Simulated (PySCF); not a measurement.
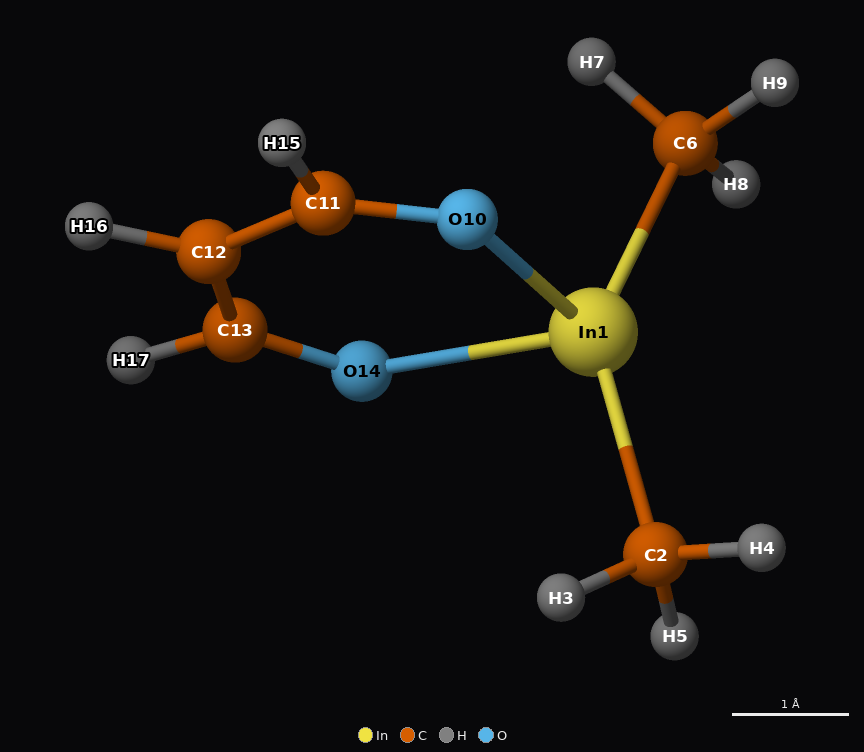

Numbered structure. The computed structure is the end point of a PBE0-D3(BJ)/def2-SVP optimisation. No frequency run is at hand to confirm it as a minimum.

Which atoms are bonded, and how long are the bonds? Leave out bonds to hydrogen.

```
   bond  length (Å)
 In1–C2       2.145
 In1–C6       2.145
In1–O10       2.206
In1–O14       2.207
O10–C11       1.259
C11–C12       1.401
C12–C13       1.402
C13–O14       1.258
```

Run time: the PBE0-D3(BJ)/def2-SVP geometry optimisation behind this (17 atoms in its input) took 2.6 min on one thread of Arm Neoverse V2, with a peak memory of 0.7 GiB. The host was shared with other jobs, which can slow a run.
